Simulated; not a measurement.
# Bands, cutoff and cost in G0W0 for CF (chair-type functionalised monolayer)

Aim: see how the G0W0 gap of CF (chair-type functionalised monolayer) on PBE moves with empty bands and screening cutoff, and what each rung costs.

Main program and level: unnamed code; G0W0 on PBE, plane waves, PAW; PAW set soft_1.

### Step 1. Set-up

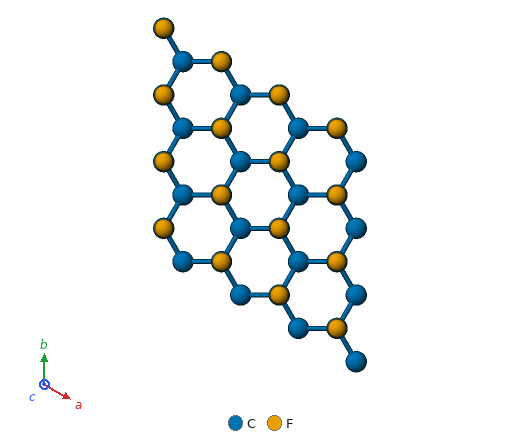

The cell as given, from above (carbon blue, fluorine orange). 4×4×1 cells are drawn.

The cell holds 4 atoms: 2 C and 2 F. Cell: a = 2.606 Å, b = 2.606 Å, c = 29.700 Å, α = 90.0°, β = 90.0°, γ = 120.0°. Vacuum lies along c.

The structure was relaxed with PBE. The runs that relaxed it are not among those shown. The Coulomb interaction is cut off across the vacuum.

### Step 2. 75 empty bands, screening to 33 eV

G0W0 replaces the xc potential by the self-energy, built once from these orbitals. Only a window of levels is corrected, while the sums run over the empty bands that the input names. This step takes PAW set soft_1 files.

Contents of input.yaml:

```yaml
crystal:
  lattice:
    - [2.6060243883, 0.0, 0.0]
    - [-1.3030121942, 2.2568833232, 0.0]
    - [0.0, 0.0, 29.7]
  atoms:
    - { symbol: C, position: [0.3333333333, 0.6666666667, 0.5082879052] }
    - { symbol: C, position: [0.6666666667, 0.3333333333, 0.4917120948] }
    - { symbol: F, position: [0.3333333333, 0.6666666667, 0.554508007] }
    - { symbol: F, position: [0.6666666667, 0.3333333333, 0.445491993] }
  periodic: [true, true, false]
kpoints:
  mp_grid: { grid: [9, 9, 1] }
hamiltonian:
  xc: pbe
  pseudopotentials: { kind: paw, paw: { folder: soft_1 } }
scf:
  occupations: { method: fixed }
gw:
  n_empty_bands: 75
  ecut_chi: 33.0
  qp_bands: [v2, c2]
  qp_kpoints: band_edges
  screening: { model: contour_deformation }
```

Command:

```sh
> dft run input.yaml --threads 3 --pin off --max-ram 92160MiB --backend cuda --events-out ev --progress --plain --runs-dir out --devices 1 --max-vram 13GiB
```

Numbers of over 12 decimals in the logs are rounded to 6 here.

The log of the run:

```text
GPUs: using 1 of 1 available (devices: 1).
Engine: dft, x86_64-unknown-linux-gnu
Pseudopotentials: kind: paw
Pseudopotential: C, paw, valence charge 4, recommended cutoff 420 eV (normal), soft_1/C.paw
Pseudopotential: F, paw, valence charge 7, recommended cutoff 420 eV (normal), soft_1/F.paw
Functional definition: PBE
  parameter kappa = 0.804
  parameter beta = 0.066725
  exchange = pbe_x(kappa = kappa, mu = beta*pi^2/3)
  correlation = pbe_c(beta = beta)
device memory: the entry about to start is reckoned to put 0.8 GiB on a device that reports 44.0 GiB free (of which the cap on the GPU budget leaves the run 13.0 GiB)
GPU FFT provider: cuFFT
GPU libraries: cuBLAS 13.8.2, cuFFT 12.4.0, cuSOLVER 12.3.4
Crystal: 4 atoms, lattice volume = 174.680 Å³
Basis set: ecut = 420 eV, 3513 PW (Γ)
Bands: 15, of which v1, the nominal top of the filled ones, is band 11 counted from 1 (10 counted from 0)
Symmetry: 12 space group operations
Space group: P-3m1 (ITA 164), of the structure as read, at distance tolerance 5.6e-5 Å
k-points: 12 of 81
Non-local potential: C, projectors of the file, l = 0: 2, l = 1: 2, l = 2: 1
Non-local potential: F, projectors of the file, l = 0: 2, l = 1: 2, l = 2: 1
PAW form: soft (Blöchl's): semilocal exchange-correlation on the pseudo side does not see the compensation charge
PAW one-centre angular grid: C, 110 points (default); XC on 64 Gauss nodes
PAW one-centre angular grid: F, 110 points (default); XC on 64 Gauss nodes
Initial density: superposition of atomic densities (neutral atoms: chi_scale 0, normalization atom)
Initial wavefunctions: pseudopotential atomic-orbital guess
GPU buffer pool allocated for 64800 grid points (all kernels)
GPU transforms: local potential and band sums: pruned to the plane-wave sphere, on 18×18×200
Functional: x = pbe(κ = 0.804, μ = 0.219515), c = pbe(β = 0.066725)
SCF iter   1: F=—  HF=-2117.069746 eV  |F-HF|=—  |Δ(HF+E_count)|=         —  Δρ=5.68e-2  dr2=2.57e0  ethr=3.10e-3  ⟨swp⟩=6.2  Hψ=1133  notcnv=0  defer=21
preconditioner: auto → Resta (q_TF=auto, 1.932 Å⁻¹)  ε∞=1.5  [insulator: Δε(μ)=3.714 eV  Ē_g=18.724 eV  n_scr=18 (ndim 8)  ℏωp=13.2 eV  f_vac=0.794  ε∞_Penn≈1.5  vacuum switching on, ρ_ref=2.5e-2 e/Å³]
SCF iter   2: F=—  HF=-2116.419658 eV  |F-HF|=—  |Δ(HF+E_count)|=   6.50e-1  Δρ=2.66e-2  dr2=4.76e-1  ethr=3.10e-3  ⟨swp⟩=3.2  Hψ=518  notcnv=0  defer=20
SCF iter   3: F=—  HF=-2116.332754 eV  |F-HF|=—  |Δ(HF+E_count)|=   8.69e-2  Δρ=1.06e-2  dr2=1.06e-1  ethr=2.16e-3  ⟨swp⟩=3.2  Hψ=459  notcnv=0  defer=22
SCF iter   4: F=—  HF=-2116.318349 eV  |F-HF|=—  |Δ(HF+E_count)|=   1.44e-2  Δρ=1.39e-3  dr2=1.41e-3  ethr=4.82e-4  ⟨swp⟩=3.6  Hψ=490  notcnv=0  defer=22
SCF iter   5: F=—  HF=-2116.318666 eV  |F-HF|=—  |Δ(HF+E_count)|=   3.16e-4  Δρ=2.85e-4  dr2=5.42e-5  ethr=6.43e-6  ⟨swp⟩=3.6  Hψ=454  notcnv=0  defer=24
SCF iter   6: F=—  HF=-2116.318681 eV  |F-HF|=—  |Δ(HF+E_count)|=   1.56e-5  Δρ=5.69e-5  dr2=2.11e-6  ethr=2.46e-7  ⟨swp⟩=3.3  Hψ=402  notcnv=0  defer=24
SCF iter   7: F=—  HF=-2116.318684 eV  |F-HF|=—  |Δ(HF+E_count)|=   2.98e-6  Δρ=1.67e-5  dr2=2.62e-7  ethr=9.61e-9  ⟨swp⟩=3.2  Hψ=395  notcnv=0  defer=24
SCF iter   8: F=-2116.318684 eV  HF=-2116.318684 eV  |F-HF|=2.82e-9  |Δ(HF+E_count)|=   7.50e-8  Δρ=2.36e-6  dr2=4.69e-9  ethr=4.55e-10  ⟨swp⟩=11.9  Hψ=964  notcnv=0
SCF 1 converged in 8 iterations: F = -2116.318684 eV  dr2 = 4.69e-9
  greatest PAW one-centre occupation: 0.933 electrons in one spin orbital (limit 2), on the F atom at site 3 (counted from 0), in its partial waves of l = 0
device memory: the entry about to start is reckoned to put 0.8 GiB on a device that reports 44.0 GiB free (of which the cap on the GPU budget leaves the run 13.0 GiB)
NSCF: frozen V_eff on 12 k-points, pencils in batches of 32, up to order 60
the band table was solved once the SCF had ended and its energy, with any forces and stress, was formed, with the checks that follow a solve (1739 applications of the Hamiltonian). They found nothing against the state; the energy, forces and stress were not computed again (output.eigenvalues in the input reference)
device memory: the entry about to start is reckoned to put 3.8 GiB on a device that reports 44.0 GiB free (of which the cap on the GPU budget leaves the run 13.0 GiB)
NSCF: frozen V_eff on 12 k-points
G₀W₀ screening: q 1/12
[... further progress lines ...]
device memory: the entry about to start is reckoned to put 0.4 GiB on a device that reports 44.5 GiB free (of which the cap on the GPU budget leaves the run 13.0 GiB)
NSCF: frozen V_eff on 1 k-points
SCF converged after 8 iterations
Free energy (F): -2116.318684 eV
Harris-Foulkes:  -2116.318684 eV  (|F-HF|=2.82e-9)
Internal energy: -2116.318684 eV  (E = F + TS)
E sigma→0 (E₀):  -2116.318684 eV
Fermi energy:    -7.714397 eV
--- Per-component energies (eV) ---
  E_band       = -382.032477
  E_kinetic    = 568.523963
  E_local      = -44929.019888  (includes V_loc(G=0)·N_el)
  E_nonlocal   = 219.965011
  E_hartree    = 22114.990083
  E_xc         = -246.457192
  E_vxc        = -311.484504  (∫ρ·V_xc dr)
  E_paw        = -608.925667  (= ΣΔE_a)
  E_vpaw       = -159.999589  (= ΣTr[D̂ρ^β])
  E_aug_tail   = 0.001464  (compensation charges beyond the density's cutoff)
  E_ewald      = 20764.603542
  E_smearing   = -0.000000  (= −TS)
  E_closure    = -0.000000  (closes the sum)
  Σ components = -2116.318684   (vs F -2116.318684, Δ=0.00e0)
--- Band table (eV; the first three rows and the last of 12) ---
  k-point 0: bands = [... 7 lower, -10.8199, -10.8199, -7.7144, -7.7144, -4.5097, -0.3515, -0.3515, -0.3019]
  k-point 1: bands = [... 7 lower, -11.0283, -10.8647, -8.4709, -7.9884, -3.9186, -0.2988 (-0.2989°), 0.0725, 0.2339]
  k-point 2: bands = [... 7 lower, -11.5144, -10.9957, -9.8372, -8.4923, -3.0509, -0.0632 (-0.0632°), 1.0657, 1.3560]
  k-point 11: bands = [... 7 lower, -12.7242, -11.3607, -11.3607, -10.6863, 1.2059, 1.2059, 3.2442, 4.6716]
  ° read free of the cell's end (the report's vacuum.weakly_bound_levels)
--- G₀W₀: contour deformation, 5 samples at zero and on the imaginary axis and 4 off it, 81 q-points, 75 empty bands' worth ---
  eigenvalues of the whole cell's RPA ε∞ on this k-mesh (on a slab, of 1 + 4πα/V) = 1.1144, 1.4004, 1.4004; static W/v taken at q = 0 is 0.809722
  gw.qp_kpoints: band_edges: 7 of 12 stored k-points solved, in 2 passes; an edge of the gap read off the rows below is read off those points alone
    valence top: of the k-points left out ik 6 came nearest to being solved in a further pass, in band 11 (counted from 1, as in the quasiparticle table): it holds the edge there only if its correction is more favourable than any solved in that band by at least 1.388 eV; those differ by 1.374 eV
    conduction bottom: of the k-points left out ik 6 came nearest to being solved in a further pass, in band 12 (counted from 1, as in the quasiparticle table): it holds the edge there only if its correction is more favourable than any solved in that band by at least 2.332 eV; those differ by 0.965 eV
  `?` marks the rows in doubt; gw_qp.tsv's column doubts and the gw_qp event give each row's grounds
    ik  band        ε_KS         Σx   Σc(E_QP)       V_xc       Z   E_QP_lin       E_QP  E_QP is
     0    10     -7.7144   -25.5871     3.0667   -21.1059  0.8489    -9.1444    -9.1288  root
     0    11     -7.7144   -25.5871     3.0667   -21.1059  0.8489    -9.1444    -9.1288  root
     0    12     -4.5097   -10.9926    -3.1579   -16.6140  0.8626    -1.9953    -2.0462  root
     0    13     -0.3515   -10.3009    -3.5957   -16.8809  0.8507     2.7523     2.6327  root ?
     1    10     -8.4709   -26.8961     3.4375   -21.6522  0.8429   -10.3081   -10.2772  root
     1    11     -7.9884   -26.2467     3.2337   -21.4233  0.8467    -9.5991    -9.5780  root
     1    12     -3.9186   -11.1889    -3.2088   -16.9510  0.8601    -1.3041    -1.3652  root
     1    13     -0.2988    -8.6035    -3.1779   -14.3863  0.8644     2.3739     2.3060  root
     2    10     -9.8372   -28.6031     4.1381   -22.0840  0.8318   -12.2943   -12.2181  root
     2    11     -8.4923   -27.5553     3.5853   -22.0495  0.8424   -10.4483   -10.4128  root
     2    12     -3.0509   -11.2595    -3.3808   -17.2941  0.8557    -0.3210    -0.3971  root
     2    13     -0.0632    -9.4457    -3.5199   -15.6165  0.8568     2.6642     2.5876  root
     3    10    -11.0245   -29.3981     4.6556   -22.0064  0.8220   -13.8821   -13.7605  root ?
     3    11     -8.8950   -28.5414     3.8727   -22.4986  0.8391   -11.1151   -11.0652  root
     3    12     -2.5433   -10.2452    -3.5050   -16.3589  0.8551     0.1362     0.0654  root
     3    13      0.3989   -11.4641    -3.9861   -18.3261  0.8446     3.3864     3.2748  root ?
     4    10    -11.2636   -32.5451     5.3326   -24.0948  0.8157   -14.5878   -14.3812  root ?
     4    11     -9.1060   -28.9898     4.0156   -22.6856  0.8374   -11.4526   -11.3946  root
     4    12     -2.3138    -9.0412    -3.5860   -15.1316  0.8564     0.2521     0.1906  root
     4    13      0.8570   -12.5700    -4.3092   -19.9593  0.8363     4.0985     3.9371  root ?
     5    10     -9.3391   -28.3682     3.9410   -22.2013  0.8357   -11.6244   -11.5650  root
     5    11     -8.5295   -27.3467     3.5414   -21.8928  0.8423   -10.4774   -10.4420  root
     5    12     -3.1138   -11.4528    -3.3717   -17.5034  0.8559    -0.3536    -0.4349  root
     5    13      0.1814    -8.9014    -3.4303   -15.0455  0.8553     2.9723     2.8952  root
    11    10    -11.3607   -30.6662     4.8979   -22.8718  0.8201   -14.4038   -14.2572  root ?
    11    11    -10.6863   -29.6636     4.6475   -22.2279  0.8240   -13.5990   -13.4744  root ?
    11    12      1.2059   -11.8864    -4.4909   -19.8063  0.8288     4.7355     4.6349  root ?
    11    13      1.2059   -11.8864    -4.4909   -19.8063  0.8288     4.7355     4.6349  root ?
```

Wall time 20 s (1 × NVIDIA H100 80GB HBM3 (shared by 6 runs) with 3 threads of AMD EPYC 7R13 (Zen 3), shared host); peak memory 1.1 GiB.

This step gave:

```yaml
bands_summed: 86
plane_waves_in_the_screening_matrix: 81
q_points_in_the_mesh: 81
g0w0_gap_on_the_mesh: 7.083 eV
k_of_the_valence_top: 0, 0, 0
k_of_the_conduction_bottom: 0, 0, 0
starting_gap_on_the_mesh: 3.205 eV
z_at_the_valence_top: 0.8489
z_at_the_conduction_bottom: 0.8626
least_direct_g0w0_gap_on_the_computed_points: 7.083 eV
```

The gap on the mesh goes from 3.20 eV to 7.08 eV, a correction of +3.88 eV. Between the two edge states, bare exchange in place of the xc potential would open the gap by 10.10 eV, and correlation takes back 6.22 eV.

### Step 3. 212 empty bands, screening to 66 eV

Another rung: the empty bands reach about as high as the screening cutoff, so the two stay in balance.

Changes to input.yaml since step 2:

```diff
@@ -19,4 +19,4 @@
 gw:
-  n_empty_bands: 75
-  ecut_chi: 33.0
+  n_empty_bands: 212
+  ecut_chi: 66.0
   qp_bands: [v2, c2]
```

The log of the run:

```text
GPUs: using 1 of 1 available (devices: 1).
[...]
GPU FFT provider: cuFFT
GPU libraries: cuBLAS 13.8.2, cuFFT 12.4.0, cuSOLVER 12.3.4
Crystal: 4 atoms, lattice volume = 174.680 Å³
Basis set: ecut = 420 eV, 3513 PW (Γ)
Bands: 15, of which v1, the nominal top of the filled ones, is band 11 counted from 1 (10 counted from 0)
Symmetry: 12 space group operations
[...]
k-points: 12 of 81
[...]
GPU buffer pool allocated for 64800 grid points (all kernels)
[...]
SCF iter   1: F=—  HF=-2117.069746 eV  |F-HF|=—  |Δ(HF+E_count)|=         —  Δρ=5.68e-2  dr2=2.57e0  ethr=3.10e-3  ⟨swp⟩=6.2  Hψ=1133  notcnv=0  defer=21
[...]
SCF iter   8: F=-2116.318684 eV  HF=-2116.318684 eV  |F-HF|=2.82e-9  |Δ(HF+E_count)|=   7.50e-8  Δρ=2.36e-6  dr2=4.69e-9  ethr=4.55e-10  ⟨swp⟩=11.9  Hψ=964  notcnv=0
SCF 1 converged in 8 iterations: F = -2116.318684 eV  dr2 = 4.69e-9
[...]
NSCF: frozen V_eff on 12 k-points, pencils in batches of 32, up to order 60
[...]
NSCF: frozen V_eff on 12 k-points
G₀W₀ screening: q 1/12
[... further progress lines ...]
[...]
SCF converged after 8 iterations
Free energy (F): -2116.318684 eV
[...]
Internal energy: -2116.318684 eV  (E = F + TS)
E sigma→0 (E₀):  -2116.318684 eV
Fermi energy:    -7.714397 eV
[...]
--- Band table (eV; the first three rows and the last of 12) ---
  k-point 0: bands = [... 7 lower, -10.8199, -10.8199, -7.7144, -7.7144, -4.5097, -0.3515, -0.3515, -0.3019]
  k-point 1: bands = [... 7 lower, -11.0283, -10.8647, -8.4709, -7.9884, -3.9186, -0.2988 (-0.2989°), 0.0725, 0.2339]
  k-point 2: bands = [... 7 lower, -11.5144, -10.9957, -9.8372, -8.4923, -3.0509, -0.0632 (-0.0632°), 1.0657, 1.3560]
  k-point 11: bands = [... 7 lower, -12.7242, -11.3607, -11.3607, -10.6863, 1.2059, 1.2059, 3.2442, 4.6716]
  ° read free of the cell's end (the report's vacuum.weakly_bound_levels)
[...]
0    10     -7.7144   -25.5871     3.1323   -21.1059  0.8322    -9.0771    -9.0632  root
     0    11     -7.7144   -25.5871     3.1323   -21.1059  0.8322    -9.0771    -9.0632  root
     0    12     -4.5097   -10.9926    -3.4494   -16.6140  0.8532    -2.3009    -2.3377  root
     0    13     -0.3515   -10.3009    -4.0916   -16.8809  0.8362     2.1967     2.1369  root
     1    10     -8.4709   -26.8961     3.6381   -21.6522  0.8259   -10.1000   -10.0766  root
     1    11     -7.9884   -26.2467     3.3653   -21.4233  0.8298    -9.4638    -9.4464  root
     1    12     -3.9186   -11.1889    -3.5111   -16.9510  0.8505    -1.6241    -1.6676  root
     1    13     -0.2988    -8.6035    -3.6090   -14.3863  0.8536     1.9152     1.8749  root
[...]
5    12     -3.1138   -11.4528    -3.6808   -17.5034  0.8458    -0.6882    -0.7441  root
     5    13      0.1814    -8.9014    -3.8916   -15.0455  0.8449     2.4782     2.4338  root
    11    10    -11.3607   -30.6662     5.3896   -22.8718  0.8029   -13.8516   -13.7655  root
    11    11    -10.6863   -29.6636     5.0925   -22.2279  0.8076   -13.1054   -13.0295  root
    11    12      1.2059   -11.8864    -5.0147   -19.8063  0.8171     4.2391     4.1111  root ?
    11    13      1.2059   -11.8864    -5.0147   -19.8063  0.8171     4.2391     4.1111  root ?
```

It took 51 s on 1 × NVIDIA H100 80GB HBM3 (shared by 6 runs) with 3 threads; peak memory 1.3 GiB; 79 s of CPU time.

This step gave:

* bands summed: 223
* plane waves in the screening matrix: 213
* q-points in the mesh: 81
* G0W0 gap on the mesh: 6.726 eV
* k of the valence top: 0, 0, 0
* k of the conduction bottom: 0, 0, 0
* starting gap on the mesh: 3.205 eV
* Z at the valence top: 0.8322
* Z at the conduction bottom: 0.8532
* least direct G0W0 gap on the computed points: 6.726 eV

Against the run with 9×9×1 mesh, 75 empty bands, screening to 33 eV, PAW set soft_1 files, the gap moves by −0.36 eV.

### Step 4. 457 empty bands, screening to 110 eV

Changes to input.yaml since step 3:

```diff
@@ -18,5 +18,6 @@
   occupations: { method: fixed }
+  convergence: { dr2_threshold: 1.0e-10 }
 gw:
-  n_empty_bands: 212
-  ecut_chi: 66.0
+  n_empty_bands: 457
+  ecut_chi: 110.0
   qp_bands: [v2, c2]
```

The log of the run:

```text
GPUs: using 1 of 1 available (devices: 1).
[...]
GPU FFT provider: cuFFT
GPU libraries: cuBLAS 13.8.2, cuFFT 12.4.0, cuSOLVER 12.3.4
Crystal: 4 atoms, lattice volume = 174.680 Å³
Basis set: ecut = 420 eV, 3513 PW (Γ)
Bands: 15, of which v1, the nominal top of the filled ones, is band 11 counted from 1 (10 counted from 0)
Symmetry: 12 space group operations
[...]
k-points: 12 of 81
[...]
1    13     -0.2989    -8.6039    -3.8832   -14.3869  0.8494     1.6295     1.6008  root
[...]
11    10    -11.3607   -30.6662     5.3940   -22.8718  0.7979   -13.8447   -13.7611  root
    11    11    -10.6863   -29.6636     5.0907   -22.2279  0.8027   -13.1050   -13.0312  root
    11    12      1.2059   -11.8864    -5.2414   -19.8063  0.8131     3.9814     3.8844  root
    11    13      1.2059   -11.8864    -5.2414   -19.8063  0.8131     3.9814     3.8844  root
[key lines of the parts left out:]
SCF converged after 9 iterations
Free energy (F): -2116.318684 eV
Fermi energy:    -7.714442 eV
```

Elapsed: 31 s, on 1 × NVIDIA H100 80GB HBM3 (shared by 6 runs) with 3 threads; peak memory 1.9 GiB; 53 s of CPU time.

Numbers from this step:

| Property | Result |
| --- | --- |
| bands summed | 468 |
| plane waves in the screening matrix | 447 |
| G0W0 gap on the mesh | 6.809 eV |
| k of the valence top | 0, 0, 0 |
| k of the conduction bottom | 0, 0, 0 |
| starting gap on the mesh | 3.205 eV |
| least direct G0W0 gap on the computed points | 6.809 eV |

Against the run with 9×9×1 mesh, 212 empty bands, screening to 66 eV, PAW set soft_1 files, the gap moves by +0.08 eV.

### Step 5. 840 empty bands, screening to 165 eV

Changes to input.yaml since step 4:

```diff
@@ -18,6 +18,5 @@
   occupations: { method: fixed }
-  convergence: { dr2_threshold: 1.0e-10 }
 gw:
-  n_empty_bands: 457
-  ecut_chi: 110.0
+  n_empty_bands: 840
+  ecut_chi: 165.0
   qp_bands: [v2, c2]
```

The log of the run:

```text
GPUs: using 1 of 1 available (devices: 1).
[...]
GPU FFT provider: cuFFT
GPU libraries: cuBLAS 13.8.2, cuFFT 12.4.0, cuSOLVER 12.3.4
Crystal: 4 atoms, lattice volume = 174.680 Å³
Basis set: ecut = 420 eV, 3513 PW (Γ)
Bands: 15, of which v1, the nominal top of the filled ones, is band 11 counted from 1 (10 counted from 0)
Symmetry: 12 space group operations
[...]
k-points: 12 of 81
[...]
1    13     -0.2988    -8.6035    -4.0456   -14.3863  0.8482     1.4613     1.4383  root
[...]
11    10    -11.3607   -30.6662     5.2498   -22.8718  0.7966   -14.0004   -13.9053  root
    11    11    -10.6863   -29.6636     4.9522   -22.2279  0.8015   -13.2537   -13.1697  root
    11    12      1.2059   -11.8864    -5.4085   -19.8063  0.8112     3.7972     3.7173  root
    11    13      1.2059   -11.8864    -5.4085   -19.8063  0.8112     3.7972     3.7173  root
[key lines of the parts left out:]
SCF converged after 8 iterations
Free energy (F): -2116.318684 eV
Fermi energy:    -7.714397 eV
```

Wall time 78 s (1 × NVIDIA H100 80GB HBM3 (shared by 6 runs) with 3 threads); peak memory 3.5 GiB.

Numbers from this step:

```yaml
bands_summed: 851
plane_waves_in_the_screening_matrix: 861
g0w0_gap_on_the_mesh: 6.937 eV
k_of_the_valence_top: 0, 0, 0
k_of_the_conduction_bottom: 0, 0, 0
starting_gap_on_the_mesh: 3.205 eV
least_direct_g0w0_gap_on_the_computed_points: 6.937 eV
```

Against the run with 9×9×1 mesh, 457 empty bands, screening to 110 eV, PAW set soft_1 files, the gap moves by +0.13 eV.

[end of part 1 of 2]

[Paths, hosts, dates, memory and timing lines, banners, echoed tables and standing remarks are left out of the program output.]

[Logs are printed without paths, hosts, clocks, repeated set-up lines and the standing remarks that a program may print on its own settings, such as how far it seeks lower states.]

[Runs of the session that timed out or met a known fault of the program may be left out.]

[Cells called generated may have been cut or substituted from an entry of the Crystallography Open Database or the Materials Project.]

[Hosts, paths, dates, database ids (printed as entryN), source tags and the programs' standing remarks are cut or masked in the printed files.]
